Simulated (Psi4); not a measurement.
# CBrCl (SMILES Cl[C]Br) at 4 levels

We compute a comparison of 4 runs (UHF/STO-3G, UPBE0/def2-SVP, UB3LYP/6-31G*, UMP2/aug-pcseg-2) of CBrCl. 

Program for the calculation: Psi4 1.11.

## 1. The molecule

CBrCl has 3 atoms, charge 0, and is taken as a triplet. SMILES: `Cl[C]Br`. The coordinates come from a GFN2-xTB relaxation.

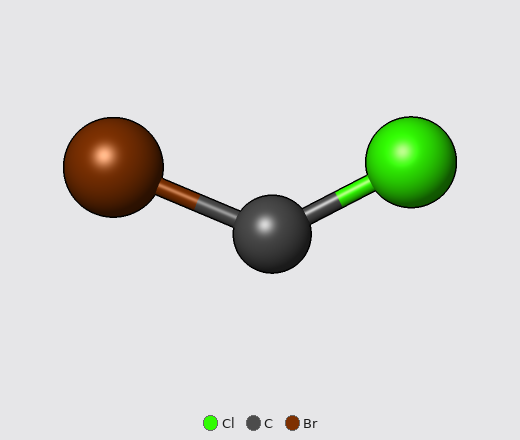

Viewed from a chosen angle; chlorine green, carbon dark grey, bromine brown.

## 2. Energy and forces at UHF/STO-3G (run 1)

Input file job.inp:

```
memory 1.6 GB

molecule m {
  0 3
  Cl     1.59084704    -2.39454756     0.61739242
  C     -0.66066715    -0.51568736    -0.41685469
  Br    -0.93017989     2.91023492    -0.20053774
  units bohr
  symmetry c1
  no_reorient
  no_com
}

set {
  basis STO-3G
  reference uhf
  puream true
  e_convergence 1e-09
  d_convergence 1e-08
  scf_type pk
  maxiter 200
}

gradient('scf')
print_variables()
```

Launch:

```console
$ psi4 job.inp job.out -n 1
```

job.out:

```text
[...]
  Running in c1 symmetry.
[...]
  Nuclear repulsion =  194.127064001984877
[...]
  Multiplicity = 3
[...]
  Nalpha       = 30
  Nbeta        = 28
[...]
    Number of basis functions: 32
[...]
   @UHF iter   1: -3036.46072467625800   -1.88787e+00   8.86123e-03 DIIS/ADIIS
[...]
   @UHF iter  12: -3036.53913407349955   -4.09273e-12   7.73115e-09 DIIS
[...]
   @S^2 Observed:                2.016653997E+00
[...]
    Orbital Energies [Eh]
    ---------------------
    Alpha Occupied:
       1A   -484.535404     2A   -103.763089     3A    -63.260154
       4A    -57.810238     5A    -57.808162     6A    -57.808049
       7A    -11.110635     8A    -10.441283     9A     -9.202765
      10A     -7.885321    11A     -7.880497    12A     -7.879775
      13A     -6.954206    14A     -6.941501    15A     -6.941446
      16A     -2.312140    17A     -2.307039    18A     -2.306905
      19A     -2.293866    20A     -2.293866    21A     -1.152238
      22A     -0.968763    23A     -0.747029    24A     -0.563643
      25A     -0.540778    26A     -0.533043    27A     -0.406664
      28A     -0.387082    29A     -0.330382    30A     -0.290079
    Alpha Virtual:
[...]
  @UHF Final Energy: -3036.53913407349955
   => Energetics <=
    Nuclear Repulsion Energy =            194.1270640019848770
    One-Electron Energy =               -4627.2242697550364028
    Two-Electron Energy =                1396.5580716795520857
    Total Energy =                      -3036.5391340734995538
  UHF NO Occupations:
  HONO-2 :   28  A 1.9943053
  HONO-1 :   29  A 1.0000000
[...]
 Multipole Moments:
 ------------------------------------------------------------------------------------
     Multipole            Electronic (a.u.)      Nuclear  (a.u.)        Total (a.u.)
 ------------------------------------------------------------------------------------
 L = 1.  Multiply by 2.5417464519 to convert [e a0] to [Debye]
 Dipole X            :          9.2199973           -9.4758994           -0.2559021
 Dipole Y            :        -57.9106917           58.0567895            0.1460979
 Dipole Z            :         -1.1004390            0.9757221           -0.1247169
 Magnitude           :                                                    0.3199762
[...]
  -Total Gradient:
     Atom            X                  Y                   Z
    ------   -----------------  -----------------  -----------------
       1       -0.071444926055     0.058756471546    -0.032910414370
       2        0.070415892875    -0.038462900290     0.034502743151
       3        0.001029033246    -0.020293571353    -0.001592328781
[...]
```

It took 1.9 s on 1 thread of Intel Xeon Platinum 8488C (Sapphire Rapids), shared host; peak memory 0.2 GiB.

## 3. Energy and gradient at UPBE0/def2-SVP (run 2)

Input file run.py:

```python
import psi4

psi4.set_memory(1600000000)
psi4.set_num_threads(1)
psi4.set_output_file('psi4.out', False)

m = psi4.geometry("""
0 3
Cl
C 1 1.645486
Br 2 1.82212 1 129.56528
units angstrom
symmetry c1
""")

options = {'basis': 'def2-SVP', 'reference': 'uks', 'puream': True, 'e_convergence': 1e-09, 'd_convergence': 1e-08, 'scf_type': 'pk', 'dft_radial_points': 99, 'dft_spherical_points': 590, 'maxiter': 200}
psi4.set_options(options)

result, w = psi4.gradient('pbe0', return_wfn=True)
psi4.oeprop(w, 'DIPOLE', 'QUADRUPOLE', 'LOWDIN_CHARGES')
print('gradient / Eh bohr^-1')
print(result.np.round(6))
print(f'energy = {w.energy():.10f} Eh')
```

Launch:

```console
$ python run.py
```

psi4.out, shortened:

```text
[...]
  Running in c1 symmetry.
[...]
  Nuclear repulsion =  194.127077385081975
[...]
  Multiplicity = 3
[...]
  Nalpha       = 30
  Nbeta        = 28
[...]
    Number of basis functions: 64
[...]
   @UKS iter   1: -3071.05520096476266   -1.16071e+00   2.03983e-02 DIIS/ADIIS
[...]
   @UKS iter  13: -3071.34439609939409   -3.63798e-12   8.00220e-09 DIIS
[...]
   @S^2 Observed:                2.007544020E+00
[...]
  @UKS Final Energy: -3071.34439609939409
   => Energetics <=
    Nuclear Repulsion Energy =            194.1270773850819751
    One-Electron Energy =               -4653.9152718447885491
    Two-Electron Energy =                1482.3523728264026431
    DFT Exchange-Correlation Energy =     -93.9085744660897461
    Empirical Dispersion Energy =           0.0000000000000000
    VV10 Nonlocal Energy =                  0.0000000000000000
    Total Energy =                      -3071.3443960993936344
[...]
  -Total Gradient:
     Atom            X                  Y                   Z
    ------   -----------------  -----------------  -----------------
       1        0.000189173363    -0.015360228155     0.000000000000
       2        0.002183887092     0.013180393534     0.000000000000
       3       -0.002375676566     0.002183312511     0.000000000000
[...]
 Multipole Moments:
 ------------------------------------------------------------------------------------
     Multipole            Electronic (a.u.)      Nuclear  (a.u.)        Total (a.u.)
 ------------------------------------------------------------------------------------
 L = 1.  Multiply by 2.5417464519 to convert [e a0] to [Debye]
 Dipole X            :          3.8108241           -3.6101562            0.2006679
 Dipole Y            :         -5.6550022            5.7466434            0.0916412
 Dipole Z            :          0.0000000            0.0000000            0.0000000
 Magnitude           :                                                    0.2206031
 L = 2.  Multiply by 1.3450342976 to convert [e a0^2] to [Debye ang]
 Quadrupole XX       :       -124.4396932           98.0193275          -26.4203657
 Quadrupole XY       :        164.9423583         -165.8357382           -0.8933799
[...]
```

The script printed:

```text
gradient / Eh bohr^-1
[[ 0.000189 -0.01536   0.      ]
 [ 0.002184  0.01318   0.      ]
 [-0.002376  0.002183  0.      ]]
energy = -3071.3443960994 Eh
```

It took 8.7 s on 1 thread of Intel Xeon Platinum 8488C (Sapphire Rapids), shared host; peak memory 0.48 GiB.

Run 3 isn't shown in full; the table further down has it.

## 4. The energy at UMP2/aug-pcseg-2 (density fitting, density fitting for correlation) (run 4)

Input file cbrcl.inp:

```
memory 1600 mb

molecule geom {
  0 3
  Cl
  C 1 R2
  Br 2 R3 1 A3

  R2 = 1.645486
  R3 = 1.82212
  A3 = 129.56528
}

set globals {
  basis aug-pcseg-2
  reference uhf
  scf_type df
  freeze_core true
  mp2_type df
}

energy_value, wavefunction = energy('mp2', return_wfn=True)
print_variables()
```

Launch:

```console
$ psi4 -i cbrcl.inp -o cbrcl.out -n 1
```

cbrcl.out:

```text
[...]
  Running in cs symmetry.
[...]
  Nuclear repulsion =  194.127077385081975
[...]
  Multiplicity = 3
[...]
  Nalpha       = 30
  Nbeta        = 28
[...]
    Number of basis functions: 155
[...]
   @DF-UHF iter   1: -3069.52909470292070   -1.69040e+00   8.31701e-03 DIIS/ADIIS
[...]
   @DF-UHF iter  16: -3069.72232823670311   -5.00222e-12   4.75557e-09 DIIS
[...]
   @S^2 Observed:                2.029709877E+00
[...]
    Orbital Energies [Eh]
    ---------------------
    Alpha Occupied:
       1Ap  -489.942180     2Ap  -104.834185     3Ap   -65.117091
       4Ap   -58.473453     1App  -58.472060     5Ap   -58.471685
       6Ap   -11.368310     7Ap   -10.595657     8Ap    -9.855779
       9Ap    -8.065481     2App   -8.063986    10Ap    -8.061590
      11Ap    -7.469212     3App   -7.462454    12Ap    -7.462017
      13Ap    -3.214365     4App   -3.210632    14Ap    -3.210458
      15Ap    -3.201272     5App   -3.201271    16Ap    -1.220963
      17Ap    -1.082935    18Ap    -0.842251    19Ap    -0.620102
       6App   -0.610192    20Ap    -0.596512     7App   -0.479451
      21Ap    -0.458809    22Ap    -0.411267     8App   -0.358801
    Alpha Virtual:
[...]
  @DF-UHF Final Energy: -3069.72232823670311
   => Energetics <=
    Nuclear Repulsion Energy =            194.1270773850819751
    One-Electron Energy =               -4656.1419919843983735
    Two-Electron Energy =                1392.2925863626132923
    Total Energy =                      -3069.7223282367031061
  UHF NO Occupations:
  HONO-2 :   21 Ap 1.9952173
  HONO-1 :    8App 1.0000000
[...]
 Multipole Moments:
 ------------------------------------------------------------------------------------
     Multipole            Electronic (a.u.)      Nuclear  (a.u.)        Total (a.u.)
 ------------------------------------------------------------------------------------
 L = 1.  Multiply by 2.5417464519 to convert [e a0] to [Debye]
 Dipole X            :          3.6181886           -3.6101562            0.0080324
 Dipole Y            :         -5.7489262            5.7466434           -0.0022828
 Dipole Z            :          0.0000000            0.0000000            0.0000000
 Magnitude           :                                                    0.0083505
[...]
```

Wall time 4.5 s (1 thread of Intel Xeon Platinum 8488C (Sapphire Rapids), shared host); peak memory 0.34 GiB.

## 5. All runs side by side

| run | level | Cartesian functions | task | integrals | energy (Eh) | dipole moment (D) | HOMO energy (eV) | LUMO energy (eV) | wall time |
| --- | --- | --- | --- | --- | --- | --- | --- | --- | --- |
| 1 | UHF/STO-3G | no | gradient | pk | -3036.539134 | 0.81 | -7.89 | 5.90 | 1.9 s |
| 2 | UPBE0/def2-SVP | no | gradient | pk | -3071.344396 | 0.56 | -6.02 | -2.80 | 8.7 s |
| 3 | UB3LYP/6-31G* (Cartesian functions) | yes | gradient | pk | -3072.042735 | 0.46 | -5.66 | -3.24 | 11 s |
| 4 | UMP2/aug-pcseg-2 (density fitting, density fitting for correlation) | no | energy | df | -3070.236396 | – | -9.76 | 0.77 | 4.5 s |

## 6. Results

| quantity | value |
| --- | --- |
| run 4: total energy | -3070.23640 Eh |
| run 4: HOMO energy (Hartree–Fock orbitals) (highest over α and β) | -9.76 eV |
| run 4: LUMO energy (Hartree–Fock orbitals) (lowest over α and β) | 0.77 eV |
| run 4: correlation energy (15 core orbitals frozen) | -514.1 mEh |
| run 4: ⟨S²⟩ of the reference determinant | 2.030 |

Among the runs that give it from their own density at one geometry, the dipole moment runs from 0.46 D (UB3LYP/6-31G*) to 0.81 D (UHF/STO-3G). The two ends differ in method and basis. Totals of different functionals can't be ranked against each other. In run 1 the basis is minimal, so dipoles, gaps and forces are rough. All runs together took 26 s, the longest 11 s.
